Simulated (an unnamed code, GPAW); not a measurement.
# A Ga chain with one Sn atom in line: relaxation, then transmission at several levels, part 2 of 4

How well does a Ga chain with one Sn atom in line conduct once its atoms have relaxed, and how much do cheaper levels lose?

GPAW 26.7.0 and the unnamed code; unnamed-code plane waves; relaxation of the junction with the lead ends held; PAW set soft_1 (the session's first sound run).

So far. Step 2 (Relaxing the atoms): The relaxation lowered the energy of the cell by 0.481 eV.

## Step 3: Plane waves, PBE

Plane waves give the reference curve, free of the bias of atom-centred orbitals.

This step: unnamed-code plane waves; Landauer transmission by layers, zero bias; PAW set soft_1 (unnamed code).

input.yaml

```yaml
crystal:
  lattice:
    - [9.0, 0.0, 0.0]
    - [0.0, 9.0, 0.0]
    - [0.0, 0.0, 33.323]
  atoms:
    - { symbol: Ga, position: [0.5, 0.5, 0.0382618612] }
    - { symbol: Ga, position: [0.5, 0.5, 0.1147855835] }
    - { symbol: Ga, position: [0.5, 0.5, 0.1913093059] }
    - { symbol: Ga, position: [0.5, 0.5, 0.2678330282] }
    - { symbol: Ga, position: [0.5937013519, 0.4517106238, 0.3454403786] }
    - { symbol: Ga, position: [0.5015178874, 0.493681626, 0.4232107251] }
    - { symbol: Sn, position: [0.6050684487, 0.4650777117, 0.4985364965] }
    - { symbol: Ga, position: [0.5027207417, 0.501374255, 0.5737383981] }
    - { symbol: Ga, position: [0.5993328012, 0.4806830519, 0.6524940036] }
    - { symbol: Ga, position: [0.5, 0.5, 0.7321669718] }
    - { symbol: Ga, position: [0.5, 0.5, 0.8086906941] }
    - { symbol: Ga, position: [0.5, 0.5, 0.8852144165] }
    - { symbol: Ga, position: [0.5, 0.5, 0.9617381388] }
kpoints:
  mp_grid: { grid: [1, 1, 3] }
hamiltonian:
  xc: pbe
  pseudopotentials: { kind: paw, paw: { folder: soft_1 } }
scf:
  occupations: { method: fermi_dirac, width: 0.1 }
output:
  transmission:
    leads: [[0, 1]]
    e_range: [-2, 2]
    de: 0.025
    kmesh: [1, 1]
    reduced_basis: true
  write_potential: true
  write_density: true
  volumetric_format: npy
  elf: true
```

On the command line:

```
dft run input.yaml --threads 4 --pin off --max-ram 8192MiB --backend cpu --events-out ev --progress --plain --runs-dir out
```

Numbers of over 12 decimals in the logs are rounded to 6 here.

Log:

```text
[...]
Crystal: 13 atoms, lattice volume = 2699.163 Å³
Basis set: ecut = 420 eV, 52723 PW (Γ)
Bands: 102, of which v1, the nominal top of the filled ones, is band 85 counted from 1 (84 counted from 0)
Symmetry: 1 space group operations
[...]
k-points: 2 of 3 (time reversal used)
[...]
SCF iter   1: F=—  HF=-51405.464161 eV  |F-HF|=—  |Δ(HF+E_count)|=         —  Δρ=8.19e-3  dr2=7.09e0  ethr=3.10e-3  ⟨swp⟩=6.0  Hψ=706  notcnv=0
[...]
SCF iter  13: F=-51404.323929 eV  HF=-51404.323929 eV  |F-HF|=9.98e-9  |Δ(HF+E_count)|=   5.44e-9  Δρ=4.70e-7  dr2=1.69e-8  ethr=5.88e-11  ⟨swp⟩=6.0  Hψ=470  notcnv=0
SCF 1 converged in 13 iterations: F = -51404.323929 eV  dr2 = 1.69e-8
[...]
transmission: 42 of 252 steps passed
transmission: 84 of 252 steps passed
[...]
transmission: 252 of 252 steps passed
WARN: The output density's exchange-correlation potential varies sharply where the density is thin. Do not read a vacuum level from v_tot or v_xc, or from such a field of the output density. On a cell that repeats whose density bears no net charge and no dipole along the vacuum's axis use v_es (v_loc + v_h of the components); under efield.dipole_correction with no amplitude use v_es + v_field, which holds any externa [...]
SCF converged after 13 iterations
Free energy (F): -51404.323929 eV
[...]
Internal energy: -51403.606059 eV  (E = F + TS)
E sigma→0 (E₀):  -51403.964994 eV
Entropy (-TS):   -0.717870 eV (-55.221 meV/atom)
Fermi energy:    -2.522963 eV
[...]
--- Band table (eV) ---
  k-point 0: bands = [... 81 lower, -2.7815, -2.6892, -2.6334, -2.5902, -2.4993, -2.4603, -2.2792, -2.1665, ... 13 higher]
  k-point 1: bands = [... 81 lower, -2.7772, -2.7254, -2.6904, -2.5530, -2.5299, -2.3658, -2.2690, -2.1004, ... 13 higher]
--- Transmission ---
  basis      : 717 plane waves across, 42 finite elements along
  points     : 1, standing for a mesh of 1 x 1
  filling    : by the input's occupations and mesh, since the crystals that have channels conduct as metals do. If one of these is a semiconductor, that mesh has misplaced its level
  energies   : 161 from -2.000000 to 2.000000 eV about the Fermi level, 0.025000 eV apart; the leads are filled to 0.000000 eV, and channels, transmission and decay are at 0.000000 eV
  crystal 0  : Ga1, at the sites [0, 1], period 2.5500 Å, over 20.40 Å; its Hamiltonian steps by up to 36.3 meV: too much for a lead, lay more layers or, if its atoms are ordered, name the step of that order
    offset         : up to 0.0000 Å between an atom of the period and one for which it stands
    filled         : 34.6 meV over the level at which it is neutral
    channels       : 3.000000e0 a spin
    conductance    : 2.8696e14 S/m² at 300 K; may be off by some 0.0 % by where its bands' edges are placed, 0.0 % from the distance to neutral
  junction   : crystal 0 to crystal 0, 0.70 to 31.47 Å
    transmission   : 9.973899e-1 a spin
    error estimate : 2.792246e-4 a spin from the reduction of the transverse basis, at the most 1.397714e-3 at -0.250000 eV
    conductance    : 9.5844e13 S/m² at 300 K (9.5843e13 on every other energy)
    error estimate : 0.0 % from the energy spacing and 0.0 % from band edges of the leads and from resonances (wavevectors taken as independent; lower de), 0.0 % from the reduction of the transverse basis, 1.1 % from the steps of its leads' Hamiltonians or their offsets (lay more layers), 0.3 % from the distance to neutral
    resistance     : 6.9488e-3 Ω µm² beyond half of each lead's own
```

It took 65 s on 4 threads of Intel Xeon Platinum 8488C (Sapphire Rapids), shared host; peak memory 2.9 GiB; 3.5 min of CPU time.

Reading the cycles: dr2 is the Hartree energy of the density residual (eV), the measure of convergence; HF is the Harris–Foulkes estimate of the energy, which meets the free energy F at convergence.

Numbers from this step:

| Item | Value |
| --- | --- |
| free energy | -51404.3239 eV |
| lead level | 0 eV from the Fermi level |
| transmission at the Fermi level (one spin) | 0.9974 |
| open channels of the lead at the Fermi level (one spin) | 3 |
| step of the potential along the lead | 36.3 meV |
| offset of the lead | 0 Å |
| filling of the lead less its bulk value, in size | 34.6 meV |
| conductance | 1.002 G₀ |

One spin. Table of transmission, zone mean by energy, zero at the Fermi level:

```csv
energy (eV),"transmission, zone mean"
-2.0000,0.0675
-1.7500,0.0485
-1.5000,0
-1.2500,0.0727
-1.0000,0.0933
-0.7500,0.364
-0.5000,0.853
-0.2500,1.43
0.0000,0.997
0.2500,1.15
0.5000,1.62
0.7500,2.07
1.0000,2.42
1.2500,2.59
1.5000,2.68
1.7500,2.73
2.0000,2.77
```

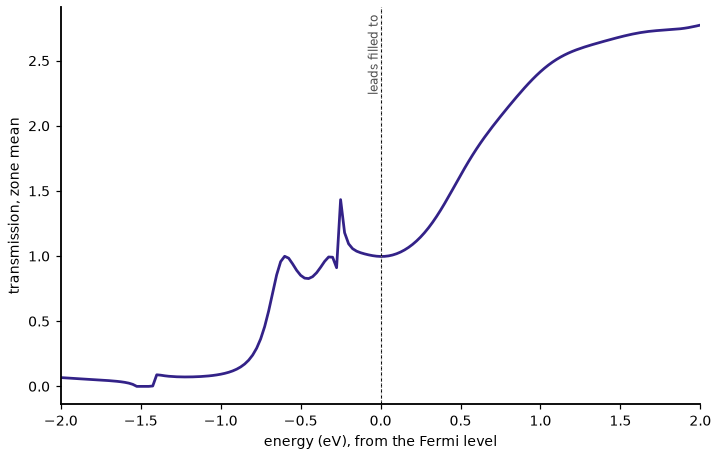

Transmission, zone mean against energy.

One spin. The open channels, zone mean by energy, zero at the Fermi level:

```csv
energy (eV),"open channels, zone mean"
-2.0000,1
-1.7500,1
-1.5000,0
-1.2500,1
-1.0000,1
-0.7500,1
-0.5000,1
-0.2500,3
0.0000,3
0.2500,3
0.5000,3
0.7500,3
1.0000,3
1.2500,3
1.5000,3
1.7500,3
2.0000,3
```

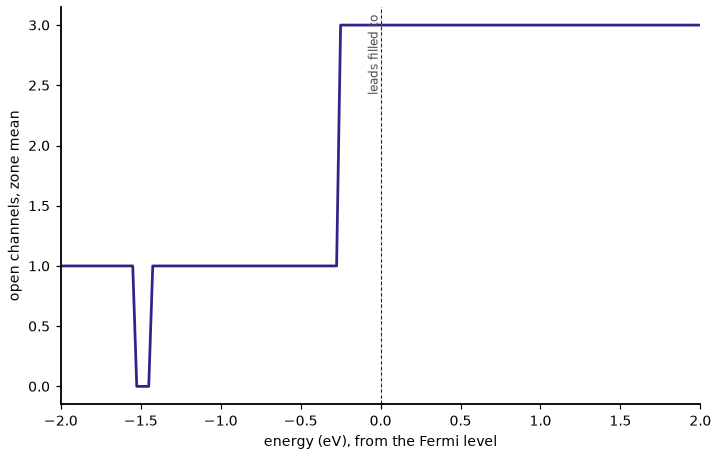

Open channels, zone mean against energy.

Crystal 0, spin -, k parallel (0, 0); distinct values, listed up to 1.5 1/Å. Table of Im kz of the slowest decaying states by energy, zero at the Fermi level:

```csv
energy (eV),decay 1 (Å⁻¹),decay 2 (Å⁻¹),decay 3 (Å⁻¹),decay 4 (Å⁻¹)
-2.000,0.643,0.644,1.14,1.27
-1.500,0.0045,0.545,0.546,1.08
-1.000,0.422,0.423,1.01,1.16
-0.500,0.238,0.240,0.947,1.10
0.000,0.873,1.04,1.15,1.15
0.500,0.793,0.973,1.10,1.10
1.000,0.704,0.902,1.04,1.04
1.500,0.602,0.826,0.972,0.975
2.000,0.480,0.741,0.901,0.907
```

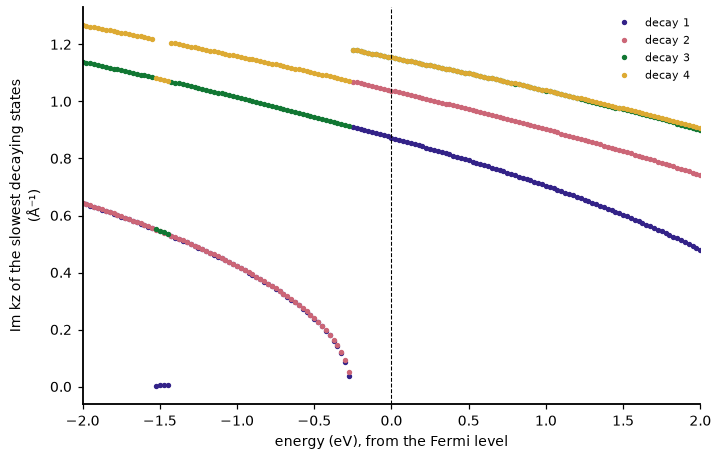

Im kz of the slowest decaying states, plotted against energy.

Crystal 0, spin -, k parallel (0, 0). Table of Re kz of states that move upwards by energy, zero at the Fermi level:

```csv
energy (eV),channel 1 (Å⁻¹),channel 2 (Å⁻¹),channel 3 (Å⁻¹)
-2.000,1.18,-,-
-1.500,-,-,-
-1.000,-1.18,-,-
-0.500,-1.14,-,-
0.000,-1.09,0.256,0.258
0.500,-1.04,0.436,0.438
1.000,-1.000,0.564,0.565
1.500,-0.957,0.669,0.670
2.000,-0.916,0.761,0.762
```

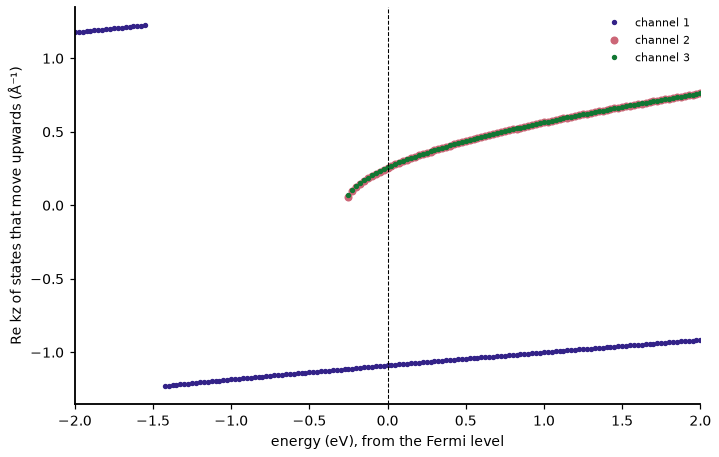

Re kz of states that move upwards, plotted against energy.

The electrostatic potential energy of an electron (with the applied field's), less the Fermi level, planar mean oscillates, so the rows of the table below give means over windows of 1.33 Å about each position, cut where the curve ends. Its first 14 maxima inside the range that stand out by 2 % of the span (Å: eV): 1.3: 3.54, 2.5: 3.63, 3.9: 3.55, 5.0: 3.62, 6.4: 3.51, 7.6: 3.53, 8.9: 3.41, 10.2: 3.48, 11.6: 3.38, 12.9: 3.56, 14.1: 3.59, 15.3: 3.73, 16.6: 2.80, 17.9: 3.72. Its first 14 minima: 0.7: 3.24, 1.9: 3.24, 3.3: 3.24, 4.4: 3.24, 5.8: 3.21, 7.0: 3.18, 8.3: 3.11, 9.5: 3.10, 11.0: 3.07, 12.1: 3.10, 13.5: 3.21, 14.7: 3.35, 16.3: 2.73, 17.0: 2.73.

Table of electrostatic potential energy of an electron (with the applied field's), less the Fermi level, planar mean by z; means over each step:

```csv
z (Å),"electrostatic potential energy of an electron (with the applied field's), less the Fermi level, planar mean (eV)"
0.67,3.42
2.00,3.43
3.33,3.42
4.66,3.44
5.99,3.38
7.32,3.37
8.64,3.26
9.98,3.31
11.30,3.22
12.64,3.36
13.96,3.42
15.30,3.49
16.62,2.79
17.95,3.49
19.29,3.40
20.62,3.34
21.95,3.18
23.27,3.30
24.61,3.23
25.94,3.36
27.27,3.37
28.59,3.44
29.93,3.41
31.26,3.43
32.59,3.40
```

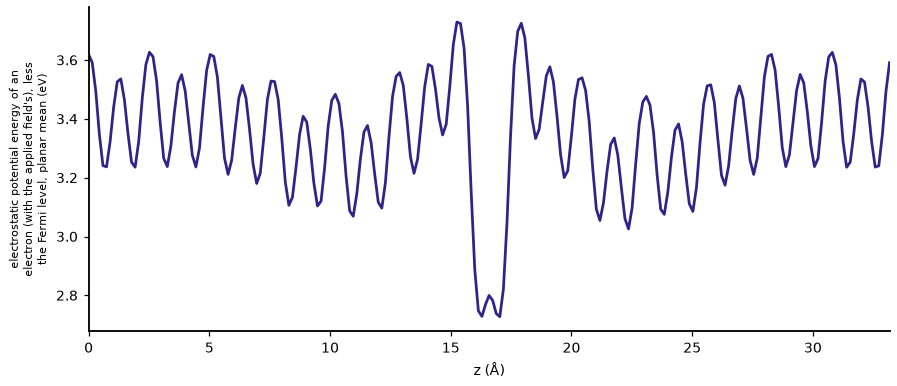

Electrostatic potential energy of an electron (with the applied field's), less the Fermi level, planar mean, plotted against z.

The valence density, planar mean oscillates, so the rows of the table below give means over windows of 2.52 Å about each position, cut where the curve ends. Its maxima inside the range that stand out by 2 % of the span (Å: e/Å³): 1.3: 0.208, 3.9: 0.214, 6.4: 0.215, 8.9: 0.212, 11.6: 0.211, 14.1: 0.212, 16.6: 0.155, 19.1: 0.214, 21.8: 0.213, 24.4: 0.212, 27.0: 0.215, 29.5: 0.214, 32.0: 0.208. Its minima: 2.5: 0.0138, 5.0: 0.0139, 7.7: 0.0137, 10.2: 0.0130, 12.7: 0.0129, 15.3: 0.0175, 17.9: 0.0176, 20.4: 0.0125, 23.1: 0.0121, 25.6: 0.0136, 28.3: 0.0139, 30.8: 0.0137.

The valence density, planar mean by z; means over each step:

```csv
z (Å),"valence density, planar mean (e/Å³)"
1.26,0.0635
3.78,0.0636
6.30,0.0636
8.82,0.0634
11.34,0.0630
13.86,0.0636
16.38,0.0680
18.90,0.0645
21.42,0.0627
23.94,0.0628
26.46,0.0635
28.98,0.0635
31.50,0.0634
```

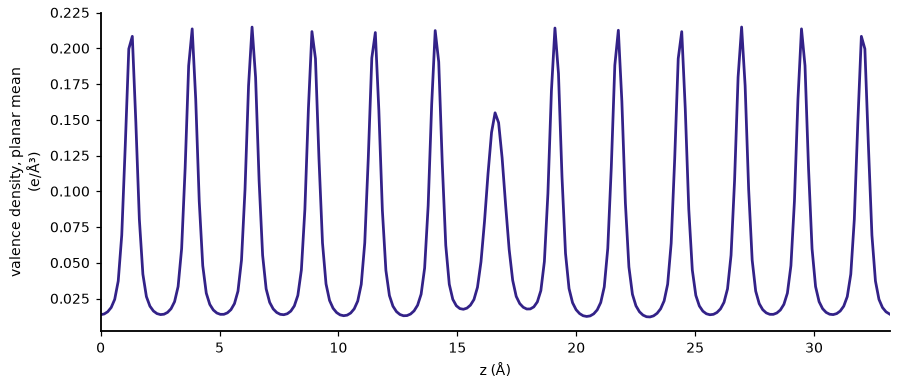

Valence density, planar mean against z.

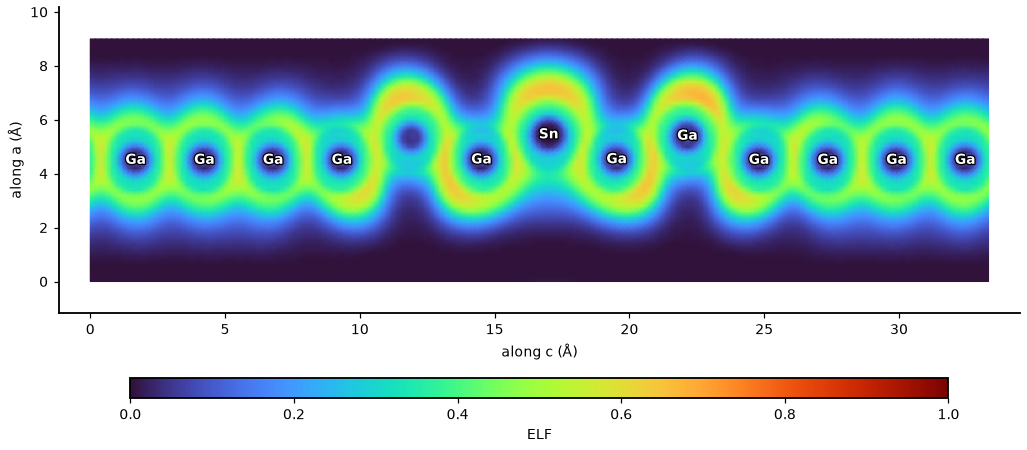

ELF in the ca plane at fractional y = 0.481, with atoms of Ga and Sn within 0.2 Å of it. It is the smooth field of the valence electrons, not physical close to the nuclei.

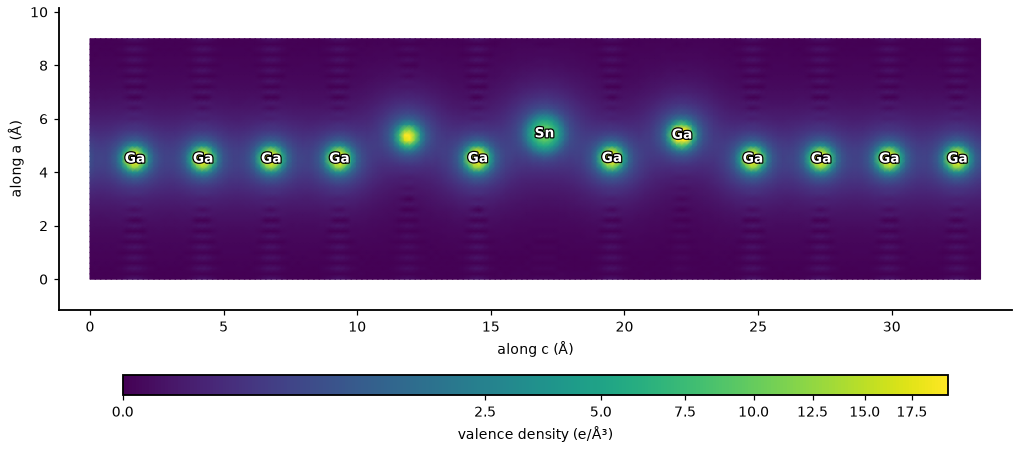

Valence density in the ca plane at fractional y = 0.481, with atoms of Ga and Sn within 0.2 Å of it. It is the smooth field of the valence electrons, not physical close to the nuclei. The colour scale is stretched toward low values.

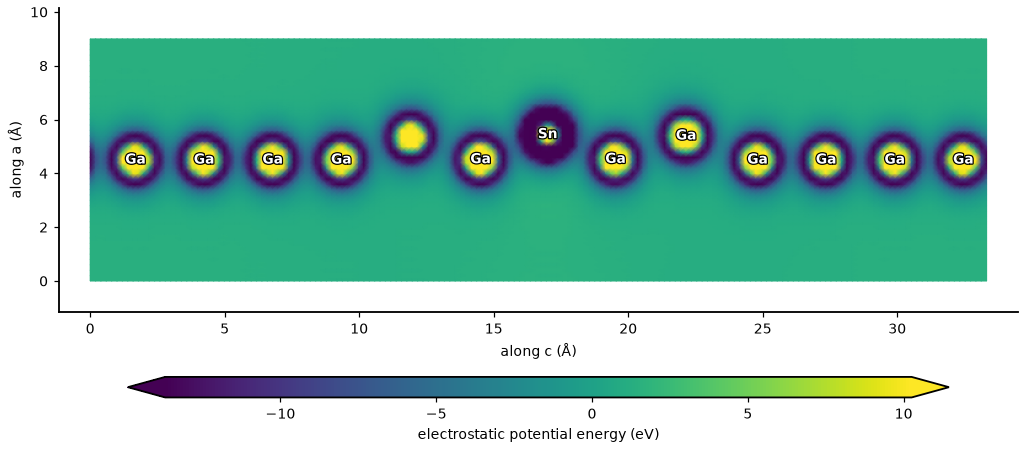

Electrostatic potential energy in the ca plane at fractional y = 0.481, with atoms of Ga and Sn within 0.2 Å of it. With pseudopotentials it is smooth inside the atoms' cores, unlike the true potential.

T at the Fermi level is 0.997; the potential still steps by 36.3 meV from one lead period to the next, more than the program accepts for a lead, so the cell is too short for a firm reference, and the program's own error estimates apply.

(Continued in part 3 of 4.)

[Logs are printed without paths, hosts, clocks, repeated set-up lines and the standing remarks that a program may print on its own settings, such as how far it seeks lower states.]

[Hosts, paths, dates, database ids (printed as entryN), source tags and the programs' standing remarks are cut or masked in the printed files.]
